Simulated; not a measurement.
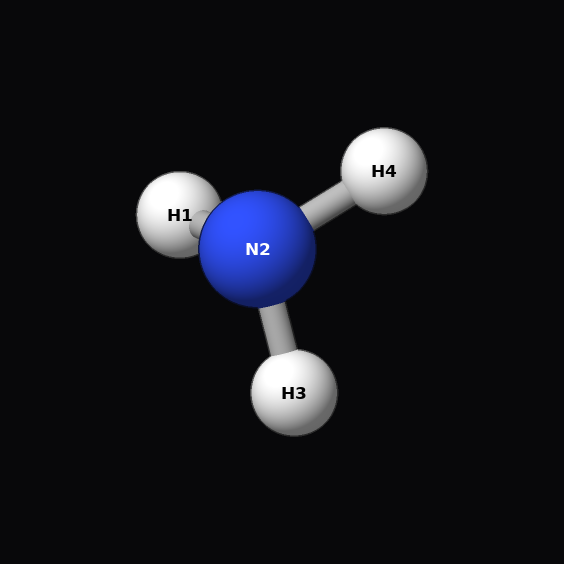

The questions are on Mulliken charges. The computed structure is the end point of a PBE0-D4/def2-TZVP optimisation. Level of theory: RKS PBE0-D4/def2-TZVP.

List the Mulliken charges.

```csv
atom,value (e)
H1,0.23
N2,−0.70
H3,0.23
H4,0.23
```

Mulliken values depend strongly on the basis set and can even reverse the polarity of a bond.

Timing: the PBE0-D4/def2-TZVP vibrational analysis behind this (4 atoms in its input) took 3.1 s of wall time on 4 threads of AMD EPYC. The host was shared, so the time is rough. The program was a development build.
